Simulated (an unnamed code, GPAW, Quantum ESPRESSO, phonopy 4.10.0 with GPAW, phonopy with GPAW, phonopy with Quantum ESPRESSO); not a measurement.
# C (P6/mmm): frozen phonons in the unit cell, part 2 of 2

Wanted: relaxed cell and Γ modes of C (P6/mmm), from more than one program.

Quantum ESPRESSO 7.5; DFT LDA, plane waves, GBRV ultrasoft pseudopotentials (first level; the others are named where they enter).

So far, highest optical zone-centre mode (no LO-TO term) (cm⁻¹): step 5 (from forces to phonons, Quantum ESPRESSO LDA (own cell)) 1585; step 7 (force constants by phonopy, GPAW LDA) 1591.

**9. Displaced cells, GPAW LDA dzp**

Atomic orbitals (dzp) on a grid make a smaller and less complete basis than plane waves. In this tall cell the chosen directions point almost along c, so the in-plane shifts are only some thousandths of an Å and the in-plane and shear modes carry more noise.

This step: DFT LDA, scalar-relativistic, numerical atomic orbitals (dzp), GPAW PAW setups (GPAW 26.7.0).

Contents of forces.py:

```python
import os
import numpy as np
from ase.io import read, write
from gpaw import GPAW, FermiDirac
from glob import glob
from ase.parallel import parprint, world

def calculator(label):
    return GPAW(mode='lcao', basis='dzp', h=0.14, xc='LDA', kpts={'size': (21, 21, 1), 'gamma': True},
                occupations=FermiDirac(0.1), convergence={'density': 1e-7}, maxiter=200, txt=label + '.txt')

forces = []
for name in sorted(glob('POSCAR-*')):
    atoms = read(name, format='vasp')
    atoms.calc = calculator(name.replace('POSCAR', 'disp'))
    forces.append(atoms.get_forces())
    parprint(name, 'energy', round(atoms.get_potential_energy(), 6), 'eV  largest force', round(float(abs(forces[-1]).max()), 5), 'eV/A', flush=True)
if world.rank == 0:
    np.save('forces.npy', np.array(forces))
```

Contents of POSCAR:

```
C 
 1.0000000000000000
     2.4440114733603013    0.0000000000000000    0.0000000000000000
    -1.2220057116801508    2.1165760375044118    0.0000000000000000
     0.0000000000000000    0.0000000000000000   20.0000000000000000
 C  
   2
Direct
  0.3333333333333333  0.6666666666666666  0.5000000000000000
  0.6666666666666666  0.3333333333333333  0.5000000000000000
```

Contents of displace.py:

```python
import phonopy
from phonopy.interface.calculator import read_crystal_structure, write_supercells_with_displacements

cell, info = read_crystal_structure('POSCAR', interface_mode='vasp')
ph = phonopy.Phonopy(cell, supercell_matrix=[1, 1, 1], primitive_matrix='P')
ph.generate_displacements(distance=0.02)
write_supercells_with_displacements('vasp', ph.supercell, ph.supercells_with_displacements)
ph.save('phonopy_disp.yaml')
print(len(ph.supercells_with_displacements), 'displaced supercells of', len(ph.supercell), 'atoms')
```

On the command line:

```console
> python displace.py
> mpirun -n 2 gpaw python forces.py
```

What it wrote:

```text
POSCAR-001 energy -19.742824 eV  largest force 0.34149 eV/A
```

Numbers from this step:

- net force left over, by displaced cell: 0.00926 eV/Å

The largest force component is 0.34 eV/Å.

**10. From forces to phonons, GPAW LDA dzp**

Contents of phonons.py:

```python
import numpy as np
import phonopy

ph = phonopy.load('phonopy_disp.yaml', produce_fc=False, is_nac=False)
f = np.load('forces.npy')
ph.forces = f - f.mean(axis=1, keepdims=True)
ph.produce_force_constants()
ph.symmetrize_force_constants()
ph.run_qpoints([[0, 0, 0]])
print('THz', np.round(ph.qpoints.frequencies[0], 3))
ph.set_irreps([0, 0, 0], degeneracy_tolerance=0.05)
ph.show_irreps()
```

On the command line:

```console
> python phonons.py
```

What it wrote:

```text
THz [-0.     0.     0.    26.278 48.946 48.946]

-------------------------------
  Irreducible representations
-------------------------------
q-point: [0. 0. 0.]
Point group: 6/mmm
Point group at q-point: 6/mmm

Original rotation matrices:

     1         2         3         4         5         6
 --------  --------  --------  --------  --------  --------
  1  0  0  -1  0  0   1 -1  0  -1  1  0   0 -1  0   0  1  0
  0  1  0   0 -1  0   1  0  0  -1  0  0   1 -1  0  -1  1  0
  0  0  1   0  0 -1   0  0  1   0  0 -1   0  0  1   0  0 -1

     7         8         9        10        11        12
 --------  --------  --------  --------  --------  --------
[...]
13        14        15        16        17        18
 --------  --------  --------  --------  --------  --------
[...]
19        20        21        22        23        24
[...]
Transformation matrix:

 1.000  0.000  0.000
 0.000  1.000  0.000
 0.000  0.000  1.000

Rotation matrices after transformation matrix:

     E         i        C6        S3        C3        S6
[...]
C2        sgh       C3        S6        C6        S3
[...]
C2''       sgv       C2'       sgd      C2''       sgv
 --------  --------  --------  --------  --------  --------
[...]
C2'       sgd      C2''       sgv       C2'       sgd
 --------  --------  --------  --------  --------  --------
[...]
1  0  0  -1  0  0   1 -1  0  -1  1  0   0 -1  0   0  1  0
  0  0 -1   0  0  1   0  0 -1   0  0  1   0  0 -1   0  0  1

Character table:

  1 (  -0.000): Not found. Try adjusting tolerance value in IRREPS.
    ( 3,   0.0) ( 3, 180.0) ( 2,   0.0) ( 2, 180.0) ( 0,   0.0) ( 0,   0.0)
    ( 1, 180.0) ( 1,   0.0) ( 0,   0.0) ( 0,   0.0) ( 2,   0.0) ( 2, 180.0)
    ( 1, 180.0) ( 1,   0.0) ( 1, 180.0) ( 1,   0.0) ( 1, 180.0) ( 1,   0.0)
[...]
4 (  26.278): B1g
[...]
5 (  48.946): E2g
[...]
( 0,   0.0) ( 0,   0.0) ( 0,   0.0) ( 0,   0.0) ( 0,   0.0) ( 0,   0.0)
    ( 0,   0.0) ( 0,   0.0) ( 0,   0.0) ( 0,   0.0) ( 0,   0.0) ( 0,   0.0)
```

Numbers from this step:

* highest optical zone-centre mode (no LO-TO term): 1633 cm⁻¹
* lowest optical zone-centre mode: 876.5 cm⁻¹

No LO-TO term; unit eigenvectors of the mass-weighted matrix. Modes at Γ:

```
mode  frequency (cm⁻¹)
   1               0.0
   2               0.0
   3               0.0
   4             876.5
   5            1632.7
   6            1632.7
```

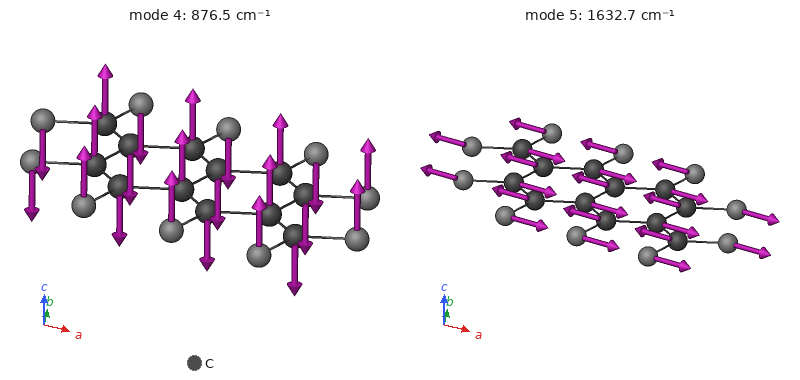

Displacement patterns of modes 4 and 5 at Γ; arrows are exaggerated. 3×2×1 cells are drawn. Some periodic images of atoms are drawn too.

The highest optical mode goes from 1585 cm⁻¹ in the first level to 1633 cm⁻¹ in the same cell.

**11. The two compared: Quantum ESPRESSO LDA GBRV ultrasoft 45 (own cell) and GPAW LDA dzp**

Modes are paired by rank here, not by symmetry.

Worked out from the results:

```yaml
root_mean_square_difference: 41.19 cm⁻¹
largest_difference: 47.64 cm⁻¹
```

Mode numbers are those of the first run; the acoustic modes at Γ are left out. Frequencies side by side, by row:

```
q (reciprocal lattice)  mode  Quantum ESPRESSO LDA GBRV ultrasoft 45 (own cell) (cm⁻¹)  GPAW LDA dzp (cm⁻¹)
                 0 0 0     4                                                       900                876.5
                 0 0 0     5                                                      1585                 1633
                 0 0 0     6                                                      1585                 1633
```

The largest difference on the solved modes is 47.6 cm⁻¹, 3.0 % of the first level's highest frequency, between 1585 and 1633 cm⁻¹ as paired by rank.

**12. Forces on displaced atoms: too few iterations**

One setting is spoiled on purpose, to see what the program and the frequencies make of it.

Changes to forces.py since step 9:

```diff
@@ -8,4 +8,4 @@
 def calculator(label):
-    return GPAW(mode='lcao', basis='dzp', h=0.14, xc='LDA', kpts={'size': (21, 21, 1), 'gamma': True},
-                occupations=FermiDirac(0.1), convergence={'density': 1e-7}, maxiter=200, txt=label + '.txt')
+    return GPAW(mode='lcao', basis='dzp', h=0.18, xc='LDA', kpts={'size': (21, 21, 1), 'gamma': True},
+                occupations=FermiDirac(0.1), convergence={'density': 1e-7}, maxiter=4, txt=label + '.txt')
```

POSCAR is that of step 9.

displace.py is that of step 9.

On the command line:

```console
> python displace.py
> mpirun -n 2 gpaw python forces.py
```

What it wrote:

```text
rank=1 L00: rank=1 L33: gpaw.KohnShamConvergenceError
GPAW CLEANUP (node 0): <class 'gpaw.KohnShamConvergenceError'> occurred.  Calling MPI_Abort!
GPAW CLEANUP (node 1): <class 'gpaw.KohnShamConvergenceError'> occurred.  Calling MPI_Abort!
  Proc: [[21043,1],0]
  Errorcode: 42

NOTE: invoking MPI_ABORT causes Open MPI to kill all MPI processes.
You may or may not see output from other processes, depending on
exactly when Open MPI kills them.

"abort". This may have caused other processes in the application to be
terminated by signals sent by prterun (as reported here).
```

The run stopped without converging: “Errorcode: 42”.

The fault: too few iterations.

The loop was cut before its tolerance; more steps or better mixing are needed.

**13. All levels side by side**

Results are set side by side.

Optical modes at the zone centre, no LO-TO term. Levels:

```
                                            level  volume (Å³/atom)  highest (cm⁻¹)  median (cm⁻¹)  lowest optical (cm⁻¹)  imaginary modes
Quantum ESPRESSO LDA GBRV ultrasoft 45 (own cell)             51.73            1585           1585                    900                0
                                     GPAW LDA 650             51.73            1591           1591                  895.5                0
                                     GPAW LDA dzp             51.73            1633           1633                  876.5                0
```

The highest mode spans 1585.0 to 1632.7 cm⁻¹ over the rows.

**14. Outcome**

- space group after relaxation: P6/mmm
- highest and lowest optical mode, Quantum ESPRESSO LDA GBRV ultrasoft 45 (own cell): 1585 and 900 cm⁻¹
- highest and lowest optical mode, GPAW LDA 650: 1591 and 896 cm⁻¹
- highest and lowest optical mode, GPAW LDA dzp: 1633 and 876 cm⁻¹
- highest optical zone-centre mode (no LO-TO term) (first level): 1585 cm⁻¹

With Quantum ESPRESSO LDA the optical modes of C at the zone centre run from 900 to 1585 cm⁻¹, so it is stable at Γ. In the first level's cell, GPAW LDA 650 misses Quantum ESPRESSO LDA GBRV ultrasoft 45 by 0.37 %, and GPAW LDA dzp, the farthest, misses it by 2.6 % of its highest frequency (root mean square). GPAW LDA 650 and GPAW LDA dzp stand 2.2 % apart by the same measure. Where modes are paired by rank, a crossing of modes can hide larger changes than these shares show. No row of the table has an imaginary mode at the zone centre; other wavevectors were not solved. These are harmonic frequencies at zero temperature: anharmonic shifts and linewidths and thermal expansion are left out. The sheet is repeated along c with vacuum between and no cut of the Coulomb interaction. In a metal the frequencies hang on the k mesh and the smearing, most of all near Kohn anomalies. The unnamed code's run uses PAW files made for PBE under another functional. The sheet was typed on a prototype. The electrons are smeared by 0.1 eV in the forces, which acts like an electron temperature; in a metal or semimetal, modes can move by several per cent with it and with the k mesh.

[Host names and launcher messages were left out of these logs when they were recorded.]

[Logs are printed without paths, hosts, clocks, repeated set-up lines and the standing remarks that a program may print on its own settings, such as how far it seeks lower states.]

[Hosts, paths, dates, database ids (printed as entryN), source tags and the programs' standing remarks are cut or masked in the printed files.]
